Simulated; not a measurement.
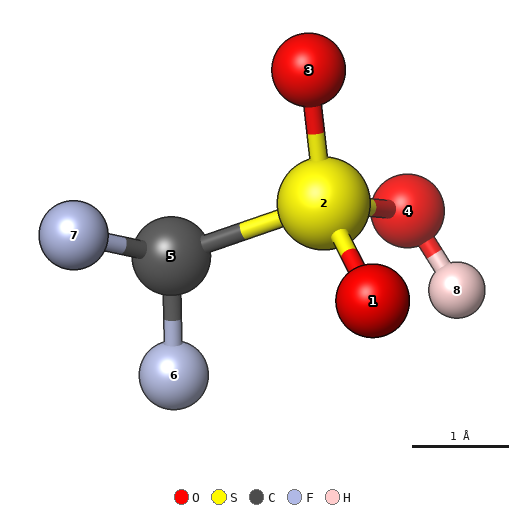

The input geometry (ball-and-stick view, seen at a tilt; atoms are numbered from 1 in the order of the input).

**CHF$_{2}$O$_{3}$S: single-point calculation**

CHF$_{2}$O$_{3}$S, multiplicity 2, computed with B3LYP/def2-SVP, UKS.

The geometry was optimised with r2SCAN/def2-SVP.

**Input**
```yaml
crystal:
  periodic: [false, false, false]
  atoms:
    - symbol: O
      position_ang: [1.459301, -0.606812, 1.121323]
    - symbol: S
      position_ang: [0.329002, -0.755937, 0.211075]
    - symbol: O
      position_ang: [0.211741, -1.810563, -0.768795]
    - symbol: O
      position_ang: [-1.030783, -0.751148, 1.103465]
    - symbol: C
      position_ang: [0.051831, 0.810223, -0.672974]
    - symbol: F
      position_ang: [0.042946, 1.862937, 0.123250]
    - symbol: F
      position_ang: [0.848970, 0.977414, -1.703802]
    - symbol: H
      position_ang: [-0.792098, -0.449934, 1.998749]
basis:
  gaussian:
    orbitals: def2-SVP
total_charge: 0
magnetization:
  spin_polarized: true
  initial_magnetization: 1
hamiltonian:
  xc: {name: B3LYP}
```

Hardware: 8 threads of Arm Neoverse V2, 24 GiB of memory available, shared host.

Launch command:
```bash
dft run input.yaml --threads 8 --pin off --max-ram 17400MiB --events-out events.jsonl --progress --plain --runs-dir runs
```

**What the program printed**
```
Functional definition: B3LYP
  name "B3LYP"
  parameter a0 = 0.2
  parameter ax = 0.72
  parameter ac = 0.81
  exchange = (1 - a0 - ax)*slater_x + ax*b88_x + a0*exact_x
  correlation = (1 - ac)*vwn_rpa_c + ac*lyp_c
997 factors; integrals over basis functions are off by at most 1.0e-3 eV
mean field evaluation 1: about -23433.4406 eV, gradient 6.0e1 eV
mean field evaluation 2: about -23393.9965 eV, gradient 1.2e2 eV
mean field evaluation 4: about -23445.4601 eV, gradient 7.9e0 eV
mean field evaluation 8: about -23445.8742 eV, gradient 7.4e-1 eV
mean field evaluation 16: about -23445.8764 eV, gradient 1.4e-3 eV
mean field -23445.87638727 eV, -861.6200650463 hartree, gradient 6.2e-5 eV, S^2 0.752627; 0 other end points of the search recorded, 0 dependent functions left out
reference -23445.87654212 eV, -861.6200707372 hartree; 33, 32 occupied and 74, 75 virtual orbitals, 997 factors
Total energy: -23445.87654212 eV, -861.6200707372 hartree
```

**Summary**

```json
{"quantity": "outcome", "value": "converged"}
{"quantity": "total energy", "value": "−861.620071 hartree"}
{"quantity": "basis functions", "value": "107"}
{"quantity": "⟨S²⟩", "value": "0.753"}
{"quantity": "SCF solution under orbital rotations", "value": "stable"}
{"quantity": "wall time", "value": "1.3 s (CPU time 8.8 s)"}
{"quantity": "peak memory", "value": "0.33 GiB"}
```
